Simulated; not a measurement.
# AgSb2 (built on the sites of a database entry of Sb2Au): heat capacity C_V against temperature, fitted and tested on a withheld row

System: AgSb2 (built on the sites of a database entry of Sb2Au), 2 Sb and 1 Ag in the cell, space group Fm-3m. Cell as run: a = 4.743, b = 4.743, c = 4.743 Å, angles 60.0, 60.0, 60.0°, 3 atoms. From the study “Lattice dynamics of AgSb2 (built on the sites of a database entry of Sb2Au)”.

Method: DFT LDA, scalar-relativistic, plane waves, PAW. Settings shared by all rows: cutoff 420 eV, 10×10×10 k-mesh, 2×2×2 q-mesh, Methfessel-Paxton occupations, smearing width 0.15 eV. The program's warnings: eigensolver not converged. The phonon runs are without spin polarisation, although the cell has an odd electron count. Spin-orbit coupling is left out, which can matter for the heavy elements here. A phonon run warned that its eigensolver left some bands unconverged in a pass. The starting cell was built on a prototype and not taken from a measurement, so the phase need not exist. These are harmonic frequencies at zero temperature: anharmonic shifts, linewidths and thermal expansion are left out.

Harmonic thermodynamic functions per atom, from the density of states. Interpolated from a 2×2×2 q mesh.

The table, with one value held back:

```
temperature (K)  heat capacity C_V (J/mol-atom/K)
              0                              0.00
             50                             15.80
            100                             21.93
            200                             24.12
            300                                 ?
            400                             24.73
            500                             24.81
            600                             24.85
            700                             24.87
            800                             24.89
            900                             24.90
           1000                             24.91
```

Fit the rows given and predict the heat capacity C_V at temperature = 300 K.

**Law.** At high temperature the harmonic heat capacity approaches 3R as C_V = 3R (1 − Θ²/20T² + b/T⁴), a parabola in 1/T², with Θ the second-moment Debye temperature. Only rows above 0.85 × 3R are used. In symbols, C_V = c0 + c1 w + c2 w², w = 10⁴/T², with heat capacity C_V in J/mol-atom/K.

**Fit.** Least squares on 9 rows gives c0 = 24.9423, c1 = -3.3827 and c2 = 0.37049.

```
temperature (K)         w  computed     fit  computed − fit
            100         1     21.93  21.930           0.000
            200      0.25     24.12  24.120           0.000
            400    0.0625     24.73  24.732          -0.002
            500      0.04     24.81  24.808           0.002
            600  0.027778     24.85  24.849           0.001
            700  0.020408     24.87  24.873          -0.003
            800  0.015625     24.89  24.890           0.000
            900  0.012346     24.90  24.901          -0.001
           1000      0.01     24.91  24.909           0.001
```

The intercept, 24.94, stands against 3R = 24.94 J/(mol K). From the linear term, Θ = √(−20 × 10⁴ c1 / c0) = 165 K.

**Prediction.** At temperature = 300 K, w = 0.11111, so the law predicts 24.571 J/mol-atom/K. The computed value is 24.57 J/mol-atom/K, within one unit of its last digit of the prediction. The row lies between fitted rows, so this is an interpolation. The miss is of the size of the rounding of the printed values.

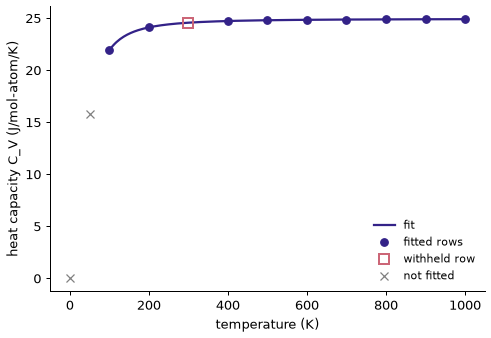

The rows, the fitted law and the withheld row.

Measured cost: 95 s on 4 threads of Arm Neoverse V1, shared host (DFPT phonons, LDA, AgSb2, 3 atoms, k-mesh 10×10×10, cutoff 420 eV, q-mesh 2×2×2).

[Logs are printed without paths, hosts, clocks, repeated set-up lines and the standing remarks that a program may print on its own settings, such as how far it seeks lower states.]

[Hosts, paths, dates, database ids (printed as entryN), source tags and the programs' standing remarks are cut or masked in the printed files.]
